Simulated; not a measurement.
# Where in k electrons pass: Σ9(114) grain boundary in bcc W with P (substitutional)

Electrons pass Σ9(114) grain boundary in bcc W with P (substitutional) along the stacking direction (PBE). Each point is one wave vector in the plane, which is kept on the way through; one spin is counted, at the Fermi level. The mesh has 16 × 16 points. Spin–orbit coupling is left out. The cell repeats in the plane, so there is one such atom to every 21 Å².

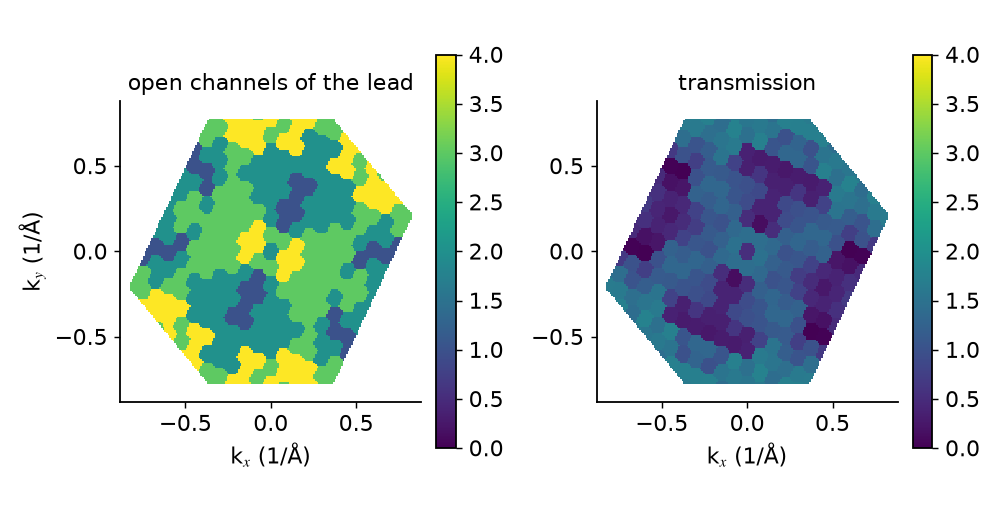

Averaged over the zone the lead offers 2.60 channels a cell and 0.99 passes, 38 %.

Values given without a source come from calculations.

Run time: 22 min on 4 threads of Arm Neoverse V1, shared host (SCF and transmission, PBE, PW55, 56 atoms, k-mesh 6×6×1, cutoff 420 eV).
